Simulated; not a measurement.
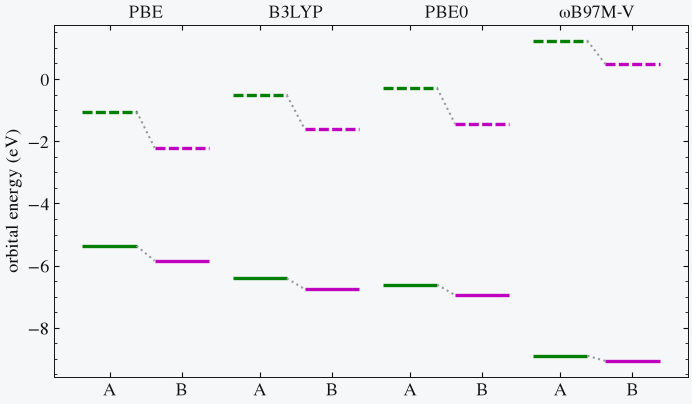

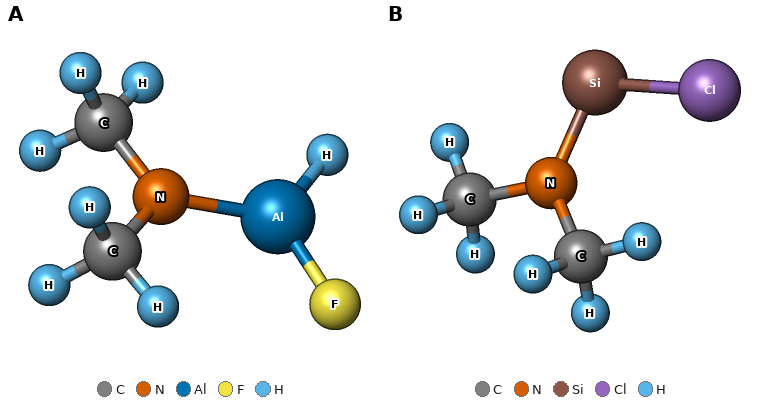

One change: A, C₂H₇AlFN (SMILES C[N](C)[AlH][F]), becomes B, C₂H₆ClNSi (SMILES CN(C)[Si]Cl). AlHF (bound through Al) on N is replaced by SiCl (bound through Si). HOMO (solid) and LUMO (dashed) computed in def2-TZVPP at PBE0-D4/def2-TZVP geometries, both minima by their frequencies, gas phase. Empty levels above zero depend strongly on the basis.

What does the change do to HOMO and LUMO?

PBE: the HOMO falls by 0.48 eV, the LUMO falls by 1.17 eV, and the separation goes from 4.32 to 3.63 eV. B3LYP: the HOMO falls by 0.34 eV, the LUMO falls by 1.09 eV, and the separation goes from 5.89 to 5.14 eV. PBE0: the HOMO falls by 0.34 eV, the LUMO falls by 1.16 eV, and the separation goes from 6.32 to 5.50 eV. ωB97M-V: the HOMO falls by 0.16 eV, the LUMO falls by 0.75 eV, and the separation goes from 10.14 to 9.55 eV.

Do the functionals agree on the effect?

They agree on the direction for both levels; the HOMO shift lies between −0.48 and −0.16 eV and the LUMO shift between −1.17 and −0.75 eV, while the separations themselves differ by up to 5.9 eV between functionals.

Caveats: one conformer of each flexible molecule.
